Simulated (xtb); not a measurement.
**C2H4BFO (SMILES CC(=O)BF) at GFN2-xTB (GBSA dmso, surface grid tight)**

Wanted: a geometry optimisation of C2H4BFO. 

Program for the calculation: xtb 6.7.1 later snapshot.

2 further runs of the same task are left out: 2 set aside as unsound or not needed.

## (1) The system as given

C2H4BFO: 9 atoms, total charge 0, spin state singlet. SMILES: `CC(=O)BF`. The shape was relaxed beforehand at GFN2-xTB. This is one conformer, not always the lowest. The run starts from this shape.

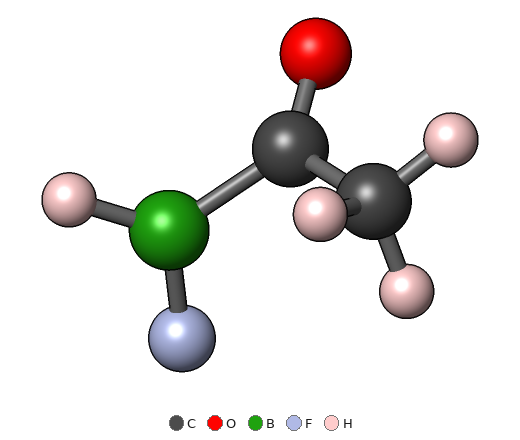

Viewed from a chosen angle; carbon dark grey, oxygen red, boron green, fluorine light blue, hydrogen pink.

## (2) A geometry optimisation at GFN2-xTB (GBSA dmso, surface grid tight)

File xcontrol:

```
$gbsa
   gbsagrid=tight
$end
```

File mol.xyz:

```xyz
9
start
C      0.21204000    -1.15420000    -0.03894500
C      0.61820000     0.30659000    -0.02229700
O      1.77982700     0.64085100    -0.09875300
B     -0.61755700     1.32359000     0.11276800
F     -1.44445300     1.44501200    -0.89388800
H     -0.37659900    -1.38087000     0.84767900
H      1.09122400    -1.79241300    -0.07730900
H     -0.41456400    -1.33227500    -0.91102400
H     -0.84810700     1.94370500     1.08177000
```

Launch:

```sh
$ xtb mol.xyz --opt --input xcontrol --gbsa dmso > run.log 2> xtb.err
```

Output:

```text
* xtb version 6.7.1
[...]
      * Solvation model:               GBSA
        Solvent                        dmso
[...]
        Solvent mass                       7.8130E+01 g/mol
[...]
          :  # basis functions                  24          :
[...]
          :  # electrons                        28          :
[...]
          :  Hamiltonian                  GFN2-xTB          :
[...]
          :  net charge                          0          :
          :  unpaired electrons                  0          :
[...]
   *** convergence criteria satisfied after 12 iterations ***
[...]
   *** GEOMETRY OPTIMIZATION CONVERGED AFTER 9 ITERATIONS ***
[...]
   *** convergence criteria satisfied after 3 iterations ***
[...]
         ::                     SUMMARY                     ::
         :::::::::::::::::::::::::::::::::::::::::::::::::::::
         :: total energy             -16.369780043212 Eh    ::
         :: w/o Gsasa/hb/shift       -16.365846747393 Eh    ::
         :: gradient norm              0.000516181536 Eh/a0 ::
         :: HOMO-LUMO gap              2.913115518317 eV    ::
         ::.................................................::
         :: SCC energy               -16.508734824868 Eh    ::
         :: -> isotropic ES            0.059132818592 Eh    ::
         :: -> anisotropic ES          0.001509143399 Eh    ::
         :: -> anisotropic XC          0.000099491427 Eh    ::
         :: -> dispersion             -0.003634137166 Eh    ::
         :: -> Gsolv                  -0.007743802531 Eh    ::
         ::    -> Gelec               -0.003810506711 Eh    ::
         ::    -> Gsasa               -0.007882549122 Eh    ::
         ::    -> Ghb                 -0.001212484843 Eh    ::
         ::    -> Gshift               0.005161738145 Eh    ::
[...]
        14        2.0000           -0.3929182             -10.6918 (HOMO)
        15                         -0.2858632              -7.7787 (LUMO)
[...]
     #   Z          covCN         q      C6AA      α(0)
     1   6          3.752    -0.165    23.777     6.954
     2   6          2.727     0.166    24.408     8.088
     3   8          0.856    -0.377    21.220     6.176
     4   5          2.555     0.369    16.990     7.067
     5   9          0.722    -0.229    11.543     4.012
     6   1          0.925     0.090     1.874     2.141
     7   1          0.925     0.091     1.874     2.141
     8   1          0.925     0.096     1.826     2.113
     9   1          0.938    -0.041     3.876     3.078
[...]
     #   Z sym  total        # sym  WBO       # sym  WBO       # sym  WBO
 ---------------------------------------------------------------------------
     1   6      3.988 --     2      1.012     7      0.975     6      0.952
                             8      0.948
     2   6      3.881 --     3      1.858     1      1.012     4      0.950
     3   8      2.052 --     2      1.858
     4   5      3.176 --     5      1.178     9      0.958     2      0.950
     5   9      1.233 --     4      1.178
     6   1      0.992 --     1      0.952
     7   1      0.992 --     1      0.975
     8   1      0.991 --     1      0.948
     9   1      0.998 --     4      0.958
 ---------------------------------------------------------------------------
[...]
molecular dipole:
                 x           y           z       tot (Debye)
 q only:       -0.853      -0.691       0.470
   full:       -1.004      -0.720       0.378       3.285
molecular quadrupole (traceless):
[...]
          | TOTAL ENERGY              -16.369780043212 Eh   |
          | GRADIENT NORM               0.000516181536 Eh/α |
          | HOMO-LUMO GAP               2.913115518317 eV   |
           -------------------------------------------------
[...]
```

Standard error:

```text
normal termination of xtb
```

It also wrote xtbopt.xyz:

```text
9
 energy: -16.369780043212 gnorm: 0.000516181536 xtb: 6.7.1
C            0.21731396421922       -1.16675471734375       -0.02493072737602
C            0.59950678198457        0.29395918999582       -0.03448736940981
O            1.75884798661258        0.65095311492743       -0.13864451715567
B           -0.62726645876307        1.32408676579145        0.10846960932118
F           -1.37639430811231        1.56012509808341       -0.94024560907717
H           -0.33945954899573       -1.38873688136643        0.88292385231231
H            1.10511806388252       -1.79124287374291       -0.08619399831016
H           -0.43717018826556       -1.36085787112600       -0.87296192385764
H           -0.90048529256222        1.87845817478098        1.10607168355297
```

It took 0.042 s on 1 thread of Arm Neoverse V2, shared host.

Step by step:

```
step  energy from the first frame kept (eV)
   0                                 0.0000
   1                                -0.0017
   2                                -0.0021
   3                                -0.0024
   4                                -0.0027
   5                                -0.0030
   6                                -0.0032
   7                                -0.0033
   8                                -0.0034
```

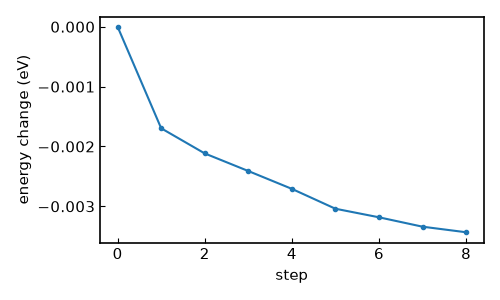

Energy along the run.

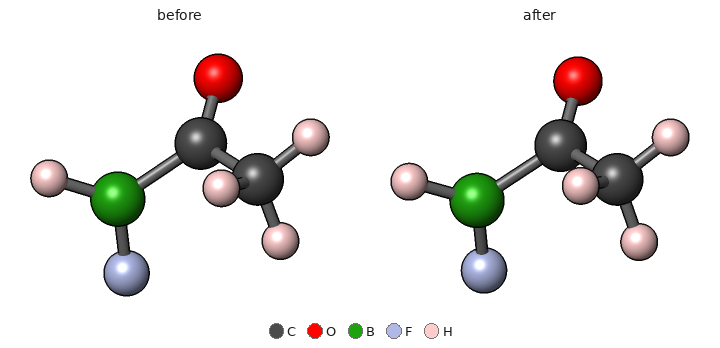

Before and after, at one scale.

After the run. Bond lengths: C1–C2 1.510 Å, C2–O3 1.218 Å, C2–B4 1.608 Å, B4–F5 1.310 Å, C1–H6 1.088 Å, C1–H7 1.087 Å, C1–H8 1.089 Å, B4–H9 1.174 Å. Some angles: C1–C2–O3 121.7°, C1–C2–B4 115.2°, O3–C2–B4 123.1°, C2–B4–F5 118.7°, C2–C1–H6 109.4°, C2–C1–H7 110.4°, C2–C1–H8 108.6°, C2–B4–H9 123.8°, F5–B4–H9 117.5°, H6–C1–H7 110.4°.

## (3) What came out

At GFN2-xTB (GBSA dmso, surface grid tight):

```
                      quantity         value
       total energy at the end  -16.36978 Eh
                 dipole moment        3.29 D
                   HOMO energy     -10.69 eV
                   LUMO energy      -7.78 eV
                 HOMO–LUMO gap       2.91 eV
             dispersion energy  -9.54 kJ/mol
    solvent term in the energy  -20.3 kJ/mol
mean polarisability (D4 model)    41.8 bohr³
```

At the final geometry: Bond lengths: C1–C2 1.510 Å, C2–O3 1.218 Å, C2–B4 1.608 Å, B4–F5 1.310 Å, C1–H6 1.088 Å, C1–H7 1.087 Å, C1–H8 1.089 Å, B4–H9 1.174 Å. Some angles: C1–C2–O3 121.7°, C1–C2–B4 115.2°, O3–C2–B4 123.1°, C2–B4–F5 118.7°, C2–C1–H6 109.4°, C2–C1–H7 110.4°, C2–C1–H8 108.6°, C2–B4–H9 123.8°, F5–B4–H9 117.5°, H6–C1–H7 110.4°. The optimisation took 9 steps and changed the energy by -0.003 eV. Mulliken charges run from -0.38 on O3 to +0.37 on B4.
